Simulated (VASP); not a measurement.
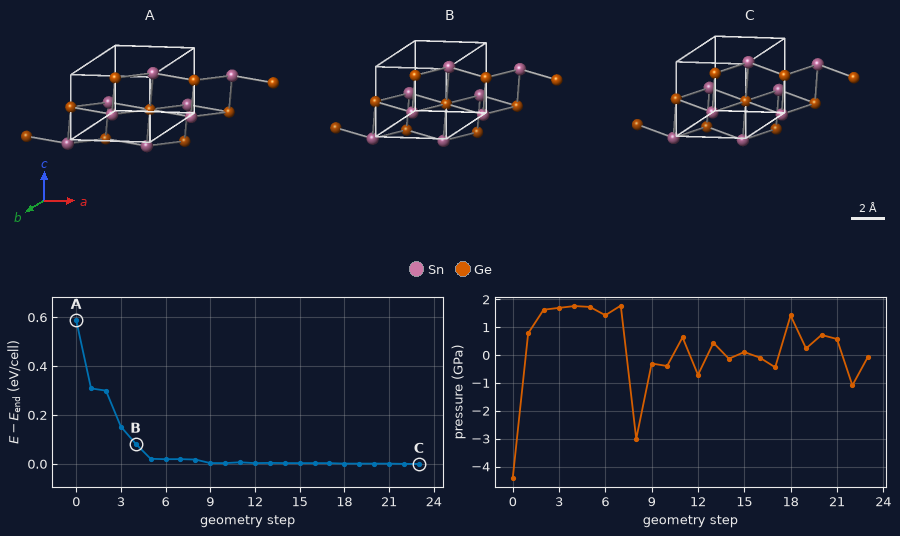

Frames of a relaxation of solid Sn2Ge (a generated structure, set up in P-3m1), marked on the history of the run. The picture is a ball-and-stick view of the cell of the calculation, repeated 2 × 2 × 1 with one cell outlined, seen from a free direction.

The run lets cell and atoms move.

All numbers below come from Kohn-Sham DFT of a periodic cell, PBE, VASP PAW PBE potentials, recommended (VASP 6.6.1).

Input file:
```
PREC = Normal
ENCUT = 520
EDIFF = 1E-4
ISMEAR = 0
SIGMA = 0.15
LREAL = F
LASPH = T
NELM = 60
ALGO = Fast
ISIF = 3
LWAVE = F
LCHARG = F
GGA = PE
IBRION = 2
NSW = 24
EDIFFG = -0.08
```

Command:
```bash
cat potpaw_PBE.64/Sn_d/POTCAR potpaw_PBE.64/Ge_d/POTCAR > POTCAR
mpirun -np 1 vasp_std > vasp.out
```

### What happens along the run?

The relaxation stopped without meeting its thresholds, so the last structure isn't shown to be converged. Over 23 geometry steps the energy falls by 0.589 eV per cell of the calculation. The largest force component goes from 0.29 to 0.12 eV/Å. Pressure: −4.42 GPa at the start and −0.07 GPa at the end. The largest moves relative to the cell, 0.19 Å, are those of Sn atoms. Ge stays in place. The drawn cell changes as follows: a = b 4.855 → 4.259 Å (−12.3 %), c 4.453 → 5.081 Å (+14.1 %); the volume changes by −12.2 %. Among the contacts that change: Ge–Sn 3.013 → 2.854 Å. Among the angles between lasting bonds that change: Sn–Ge–Sn 107.3° → 96.5°, Sn–Ge–Sn 72.7° → 83.5°, Ge–Sn–Ge 107.3° → 96.5°. The space group stays P-3m1 (No. 164). The volume changes by over a tenth within one run on a fixed set of plane waves, so the end point should be relaxed again from the new cell. From step 0 to 4: Sn atoms move most (0.10 Å), volume −13.8 %, energy −0.507 eV per cell of the calculation. From step 4 to 23: Sn atoms move most (0.08 Å), volume +1.9 %, energy −82.3 meV per cell of the calculation.

Run time: the PBE cell relaxation behind this (3 atoms in its input) lasted 3.1 min of wall time on one MPI rank of Intel Xeon Platinum 8488C (Sapphire Rapids). The host was shared, so the time is rough.
